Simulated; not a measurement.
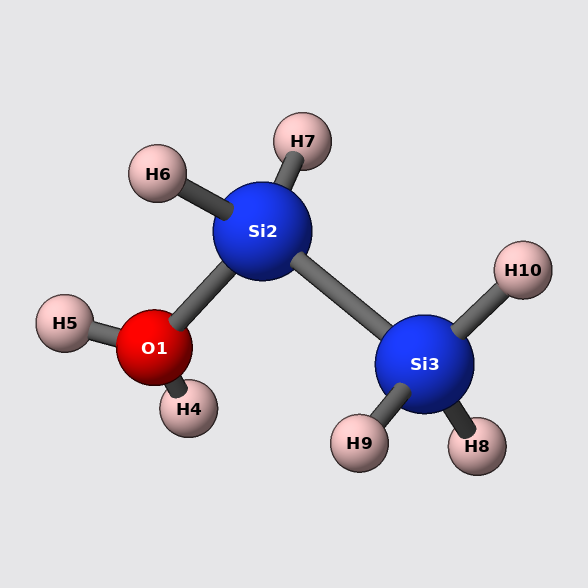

The questions are on Mulliken charges. State: charge +1, singlet. The computed structure is the end point of a PBE0-D4/def2-TZVP optimisation. No frequency run is at hand to confirm it as a minimum. Properties computed with RKS PBE0-D4/def2-TZVP.

Question: Which atom carries the highest charge (most positive or least negative)?

Answer: H4, H5 (0.42 e).

Question: And the lowest?

Answer: O1 (−0.45 e).

List the Mulliken charges.

```json
{"atom": "O1", "value (e)": "−0.45"}
{"atom": "Si2", "value (e)": "0.27"}
{"atom": "Si3", "value (e)": "0.03"}
{"atom": "H4", "value (e)": "0.42"}
{"atom": "H5", "value (e)": "0.42"}
{"atom": "H6", "value (e)": "0.08"}
{"atom": "H7", "value (e)": "0.07"}
{"atom": "H8", "value (e)": "0.04"}
{"atom": "H9", "value (e)": "0.06"}
{"atom": "H10", "value (e)": "0.07"}
```

Mulliken values depend strongly on the basis set and can even reverse the polarity of a bond.

The PBE0-D4/def2-TZVP relaxation behind this (10 atoms in its input) took 41 s (wall time) on 2 threads of Arm Neoverse V1. The command was `dft run in.yaml --threads 2 --pin off --events-out ev --progress --plain --max-ram 4352MiB`. The host was shared with other jobs. The program was a development build.
